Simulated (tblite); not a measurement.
**Run report: C$_{9}$H$_{10}$O$_{2}$S, geometry relaxation (part 1 of 2)**

C$_{9}$H$_{10}$O$_{2}$S, computed with GFN2-xTB geometry optimisation, gas phase (tblite 0.8.0).

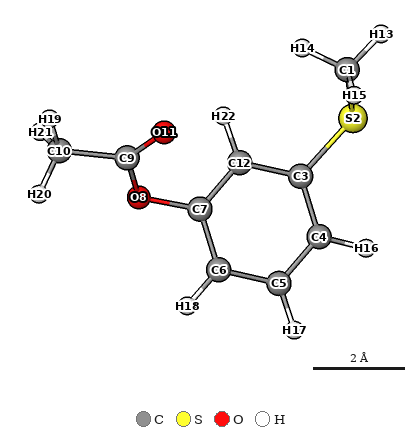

Figure 1. The input geometry (ball-and-stick view, seen at a tilt; atoms are numbered from 1 in the order of the input).

### Input file
```
{"job": {"xc": "GFN2-xTB", "basis": "xTB", "kind": "relax"}, "charge": 0, "multiplicity": 1}
C      3.145900     1.144200     0.642100
S      3.288400     0.249100    -0.932700
C      1.711700    -0.566300    -0.966000
C      1.650900    -1.947400    -1.120500
C      0.422200    -2.622500    -1.152500
C     -0.768900    -1.898800    -1.069200
C     -0.708300    -0.510800    -0.924100
O     -1.922000     0.181400    -0.882900
C     -2.141600     0.976600     0.229600
C     -3.487700     1.643500     0.091100
O     -1.399700     1.134500     1.180800
C      0.507300     0.160100    -0.895700
H      4.092800     1.612300     0.892800
H      2.389700     1.935900     0.563500
H      2.866300     0.473600     1.456700
H      2.568000    -2.531300    -1.173500
H      0.397900    -3.698300    -1.269300
H     -1.721600    -2.416000    -1.110200
H     -3.664000     2.287600     0.961400
H     -4.265700     0.889700     0.048300
H     -3.498000     2.273400    -0.807300
H      0.525900     1.248700    -0.822700
```

The first line tells a small driver script what to run in tblite; the rest is the geometry in Å.

Hardware: 1 CPU thread, shared host.

Command:
```bash
OMP_NUM_THREADS=1 python <driver script> task.json out
```

### What the program printed
```
step      E/eV     max force
  0    -972.54659    1.814
  1    -972.62896    1.461
  2    -972.65778    0.784
  3    -972.66985    0.253
  4    -972.67691    0.205
  5    -972.68215    0.183
  6    -972.68473    0.120
  7    -972.68660    0.097
  8    -972.68820    0.090
  9    -972.68937    0.074
 10    -972.69012    0.060
 11    -972.69073    0.054
 12    -972.69134    0.069
 13    -972.69188    0.056
 14    -972.69230    0.050
 15    -972.69268    0.045
 16    -972.69313    0.080
 17    -972.69375    0.089
 18    -972.69456    0.078
 19    -972.69559    0.083
 20    -972.69683    0.084
 21    -972.69813    0.083
 22    -972.69933    0.070
 23    -972.70048    0.093
 24    -972.70183    0.091
 25    -972.70360    0.148
 26    -972.70576    0.166
 27    -972.70809    0.136
 28    -972.71046    0.135
 29    -972.71297    0.110
 30    -972.71550    0.146
 31    -972.71755    0.147
 32    -972.71820    0.279
 33    -972.71980    0.078
 34    -972.72061    0.060
 35    -972.72221    0.060
 36    -972.72288    0.076
 37    -972.72386    0.097
 38    -972.72478    0.082
 39    -972.72603    0.086
 40    -972.72717    0.064
 41    -972.72841    0.084
 42    -972.72949    0.086
 43    -972.72999    0.188
 44    -972.73067    0.055
 45    -972.73106    0.050
 46    -972.73159    0.043
 47    -972.73208    0.048
 48    -972.73296    0.062
 49    -972.73386    0.075
 50    -972.73487    0.078
 51    -972.73613    0.085
 52    -972.73790    0.088
 53    -972.73969    0.096
 54    -972.74072    0.077
 55    -972.74130    0.099
 56    -972.74205    0.065
 57    -972.74312    0.063
 58    -972.74432    0.115
 59    -972.74610    0.144
 60    -972.74785    0.122
 61    -972.74958    0.081
 62    -972.75088    0.081
 63    -972.75180    0.069
 64    -972.75250    0.054
 65    -972.75302    0.090
 66    -972.75371    0.064
 67    -972.75448    0.058
 68    -972.75601    0.055
 69    -972.75649    0.055
 70    -972.75760    0.063
 71    -972.75834    0.065
 72    -972.75907    0.057
 73    -972.75960    0.068
 74    -972.76004    0.048
 75    -972.76043    0.055
 76    -972.76078    0.043
 77    -972.76104    0.038
 78    -972.76104    0.038
 79    -972.76113    0.029
 80    -972.76128    0.036
 81    -972.76135    0.035
 82    -972.76146    0.036
 83    -972.76161    0.028
 84    -972.76175    0.041
 85    -972.76197    0.039
 86    -972.76216    0.033
 87    -972.76234    0.032
 88    -972.76252    0.032
 89    -972.76270    0.034
 90    -972.76286    0.026
 91    -972.76297    0.025
 92    -972.76310    0.025
 93    -972.76328    0.034
 94    -972.76351    0.043
 95    -972.76378    0.039
 96    -972.76404    0.032
 97    -972.76427    0.032
 98    -972.76448    0.038
 99    -972.76469    0.034
100    -972.76491    0.044
101    -972.76515    0.045
102    -972.76539    0.047
103    -972.76559    0.038
104    -972.76576    0.032
105    -972.76592    0.030
106    -972.76611    0.027
107    -972.76629    0.029
108    -972.76646    0.029
109    -972.76663    0.036
110    -972.76679    0.036
111    -972.76692    0.028
112    -972.76703    0.024
113    -972.76713    0.023
114    -972.76724    0.027
115    -972.76737    0.027
116    -972.76748    0.025
117    -972.76757    0.023
118    -972.76766    0.025
119    -972.76776    0.029
120    -972.76785    0.022
121    -972.76793    0.017
122    -972.76799    0.020
123    -972.76806    0.018
124    -972.76814    0.019
125    -972.76823    0.026
126    -972.76833    0.028
127    -972.76845    0.030
128    -972.76858    0.025
129    -972.76871    0.022
130    -972.76883    0.025
131    -972.76898    0.029
132    -972.76915    0.031
133    -972.76933    0.034
134    -972.76948    0.027
135    -972.76960    0.028
136    -972.76969    0.031
137    -972.76980    0.032
138    -972.76991    0.024
139    -972.77003    0.021
140    -972.77008    0.023
141    -972.77018    0.020
142    -972.77025    0.016
143    -972.77031    0.014
144    -972.77035    0.013
145    -972.77038    0.013
146    -972.77040    0.012
147    -972.77041    0.009
148    -972.77042    0.007
149    -972.77043    0.007
150    -972.77045    0.012
151    -972.77045    0.009
152    -972.77046    0.008
153    -972.77047    0.008
154    -972.77049    0.011
155    -972.77050    0.011
156    -972.77052    0.009
157    -972.77055    0.011
158    -972.77059    0.014
159    -972.77063    0.016
160    -972.77068    0.014
161    -972.77072    0.013
162    -972.77076    0.012
163    -972.77080    0.014
164    -972.77083    0.018
165    -972.77085    0.019
166    -972.77087    0.011
167    -972.77090    0.013
168    -972.77093    0.011
169    -972.77095    0.009
170    -972.77097    0.008
171    -972.77098    0.007
172    -972.77099    0.007
173    -972.77100    0.007
174    -972.77101    0.006
175    -972.77101    0.005
176    -972.77102    0.005
177    -972.77102    0.005
178    -972.77103    0.006
179    -972.77103    0.005
180    -972.77103    0.004
181    -972.77103    0.004
```

### Trajectory as extended XYZ (Å, eV, eV/Å), 12 frames, from step=0 to step=181
```
22
Properties=species:S:1:pos:R:3:forces:R:3 step=0 energy=-972.54659
C     3.1459    1.1442    0.6421   -0.4770   0.4520   0.4060
S     3.2884    0.2491   -0.9327    0.0620  -0.0460   0.1500
C     1.7117   -0.5663   -0.9660   -0.9860  -0.0720  -0.0830
C     1.6509   -1.9474   -1.1205   -0.2500  -0.4800   0.1690
C     0.4222   -2.6225   -1.1525    0.1020   0.8490  -0.1340
C    -0.7689   -1.8988   -1.0692    0.5640  -0.2280   0.0540
C    -0.7083   -0.5108   -0.9241    0.0030  -0.2620  -0.2360
O    -1.9220    0.1814   -0.8829    0.5000   0.6640   1.5170
C    -2.1416    0.9766    0.2296    0.3460   0.0090   0.1760
C    -3.4877    1.6435    0.0911    0.1580   0.4790   0.2250
O    -1.3997    1.1345    1.1808   -0.6740  -0.5620  -1.5880
C     0.5073    0.1601   -0.8957    0.4220  -0.0320   0.0520
H     4.0928    1.6123    0.8928    0.1160  -0.1300  -0.2600
H     2.3897    1.9359    0.5635    0.1700  -0.2460  -0.0520
H     2.8663    0.4736    1.4567    0.0320  -0.0730  -0.2570
H     2.5680   -2.5313   -1.1735   -0.1880   0.2570  -0.0260
H     0.3979   -3.6983   -1.2693    0.0170   0.1630   0.0410
H    -1.7216   -2.4160   -1.1102    0.1410   0.2310   0.0450
H    -3.6640    2.2876    0.9614    0.0890  -0.2140  -0.1930
H    -4.2657    0.8897    0.0483   -0.0410   0.0010  -0.1970
H    -3.4980    2.2734   -0.8073   -0.0810  -0.3640   0.1640
H     0.5259    1.2487   -0.8227   -0.0240  -0.3960   0.0240
22
Properties=species:S:1:pos:R:3:forces:R:3 step=16 energy=-972.69313
C     3.1103    1.1572    0.6515    0.0090  -0.0020  -0.0150
S     3.2678    0.2225   -0.9030    0.0210   0.0040   0.0220
C     1.6828   -0.5774   -0.9588    0.0210   0.0000   0.0190
C     1.6426   -1.9554   -1.1131    0.0250   0.0070  -0.0330
C     0.4251   -2.6065   -1.1734   -0.0100  -0.0080  -0.0070
C    -0.7522   -1.8890   -1.0620   -0.0140  -0.0210   0.0060
C    -0.7000   -0.5112   -0.9091   -0.0100  -0.0100  -0.0180
O    -1.9068    0.1796   -0.8387    0.0120  -0.0090   0.0180
C    -2.1323    0.9814    0.2177   -0.0020   0.0510   0.0610
C    -3.4764    1.6458    0.0927   -0.0170   0.0010  -0.0040
O    -1.3660    1.1283    1.1298    0.0080   0.0110  -0.0320
C     0.5114    0.1582   -0.8708   -0.0180  -0.0110   0.0220
H     4.0892    1.5887    0.8331   -0.0150   0.0190   0.0260
H     2.3663    1.9406    0.5590   -0.0090   0.0200  -0.0220
H     2.8442    0.4729    1.4511    0.0050   0.0000  -0.0060
H     2.5703   -2.4997   -1.1815    0.0180  -0.0400  -0.0160
H     0.3926   -3.6792   -1.2895   -0.0050   0.0110  -0.0050
H    -1.7119   -2.3787   -1.0881   -0.0250  -0.0190  -0.0110
H    -3.6507    2.2777    0.9586    0.0020  -0.0120  -0.0120
H    -4.2535    0.8869    0.0232    0.0310   0.0320  -0.0160
H    -3.4984    2.2445   -0.8155   -0.0200  -0.0230   0.0080
H     0.5351    1.2321   -0.7737   -0.0070  -0.0010   0.0150
22
Properties=species:S:1:pos:R:3:forces:R:3 step=32 energy=-972.71820
C     3.0273    1.2297    0.6386    0.0030  -0.0220  -0.0170
S     3.2856    0.1196   -0.7787    0.0560  -0.0050  -0.0440
C     1.7028   -0.6614   -0.8983   -0.0210  -0.0400  -0.0020
C     1.6436   -2.0160   -1.2089   -0.0180   0.0190   0.0220
C     0.4161   -2.6496   -1.2820   -0.0320   0.0210   0.0070
C    -0.7531   -1.9404   -1.0660   -0.0010   0.0500  -0.0410
C    -0.6815   -0.5794   -0.7879   -0.0330  -0.0260   0.0500
O    -1.8864    0.0984   -0.6527   -0.0060   0.0430   0.0690
C    -2.0569    1.0973    0.2360    0.1140  -0.0220   0.0640
C    -3.4465    1.6598    0.0801    0.0420  -0.0250   0.0300
O    -1.2332    1.4651    1.0316   -0.1800  -0.0720  -0.2010
C     0.5385    0.0684   -0.7032   -0.0100  -0.0320  -0.0030
H     3.9911    1.6897    0.8315   -0.0090  -0.0110   0.0350
H     2.2912    1.9951    0.4137    0.0530  -0.0050  -0.0110
H     2.7113    0.6278    1.4852    0.0010   0.0690   0.0330
H     2.5572   -2.5641   -1.3844   -0.0130   0.0420   0.0430
H     0.3677   -3.7100   -1.4859    0.0100   0.0680  -0.0430
H    -1.7207   -2.4143   -1.1289    0.0390   0.0030   0.0320
H    -3.6886    2.2991    0.9238    0.0240  -0.0210  -0.0060
H    -4.1539    0.8369    0.0054   -0.0190   0.0780  -0.0180
H    -3.4902    2.2424   -0.8394   -0.0110  -0.0440   0.0320
H     0.5684    1.1252   -0.4901    0.0120  -0.0680  -0.0320
22
Properties=species:S:1:pos:R:3:forces:R:3 step=49 energy=-972.73386
C     3.0168    1.2745    0.6223    0.0200   0.0130   0.0320
S     3.2993    0.0366   -0.6787    0.0120   0.0520  -0.0160
C     1.7036   -0.7042   -0.8415   -0.0120  -0.0330   0.0210
C     1.6419   -2.0367   -1.2315   -0.0310  -0.0260  -0.0070
C     0.4126   -2.6558   -1.3548   -0.0370  -0.0100  -0.0170
C    -0.7553   -1.9678   -1.0760   -0.0160   0.0130  -0.0160
C    -0.6861   -0.6281   -0.7121    0.0110  -0.0040  -0.0070
O    -1.9021    0.0211   -0.5359    0.0370   0.0220  -0.0020
C    -2.0471    1.1212    0.2216    0.0430  -0.0150   0.0120
C    -3.4453    1.6597    0.0815    0.0120  -0.0160   0.0140
O    -1.1914    1.6119    0.9070   -0.0050  -0.0050   0.0120
C     0.5377    0.0124   -0.6105    0.0060   0.0110   0.0050
H     3.9893    1.6966    0.8526    0.0430  -0.0130  -0.0180
H     2.3520    2.0640    0.2844    0.0270  -0.0390  -0.0140
H     2.6173    0.7720    1.4978   -0.0620   0.0410  -0.0060
H     2.5549   -2.5770   -1.4277    0.0000   0.0200  -0.0020
H     0.3616   -3.6878   -1.6668    0.0010  -0.0130   0.0350
H    -1.7213   -2.4418   -1.1438    0.0090  -0.0150  -0.0280
H    -3.6728    2.3007    0.9273   -0.0130   0.0090   0.0050
H    -4.1568    0.8431    0.0129   -0.0260   0.0080  -0.0300
H    -3.4916    2.2486   -0.8333   -0.0420  -0.0200   0.0030
H     0.5724    1.0561   -0.3553    0.0200   0.0190   0.0250
22
Properties=species:S:1:pos:R:3:forces:R:3 step=65 energy=-972.75302
C     3.0492    1.3326    0.5793   -0.0110   0.0040   0.0020
S     3.3174   -0.0514   -0.5717    0.0180   0.0090   0.0260
C     1.7095   -0.7518   -0.7732   -0.0180   0.0190   0.0350
C     1.6315   -2.0628   -1.2346   -0.0070   0.0400   0.0130
C     0.3939   -2.6553   -1.3987    0.0290   0.0020  -0.0020
C    -0.7667   -1.9531   -1.1249    0.0280  -0.0160   0.0010
C    -0.6793   -0.6375   -0.6806   -0.0160  -0.0310  -0.0180
O    -1.8970    0.0074   -0.4996    0.0140   0.0160  -0.0020
C    -2.0560    1.1308    0.2144    0.0400   0.0090   0.0130
C    -3.4708    1.6315    0.0926    0.0110  -0.0040  -0.0020
O    -1.1995    1.6788    0.8551    0.0040   0.0090   0.0390
C     0.5547   -0.0305   -0.4997   -0.0410  -0.0110   0.0010
H     4.0410    1.6186    0.9185   -0.0200   0.0010  -0.0090
H     2.5784    2.1765    0.0788    0.0140  -0.0890   0.0040
H     2.4537    0.9926    1.4227    0.0050   0.0200  -0.0580
H     2.5422   -2.5998   -1.4544   -0.0410   0.0060   0.0250
H     0.3312   -3.6796   -1.7333    0.0000   0.0130  -0.0290
H    -1.7362   -2.4085   -1.2555    0.0180   0.0510   0.0180
H    -3.6965    2.2678    0.9427   -0.0310   0.0040  -0.0040
H    -4.1721    0.8061    0.0277    0.0070  -0.0280   0.0000
H    -3.5429    2.2217   -0.8193   -0.0250   0.0060  -0.0070
H     0.6039    0.9853   -0.1467    0.0220  -0.0300  -0.0450
```

The GFN2-xTB geometry optimisation behind this (22 atoms in its input) took 1.5 s of wall time on one thread of Intel Xeon Platinum 8581C. The machine was shared with other jobs.
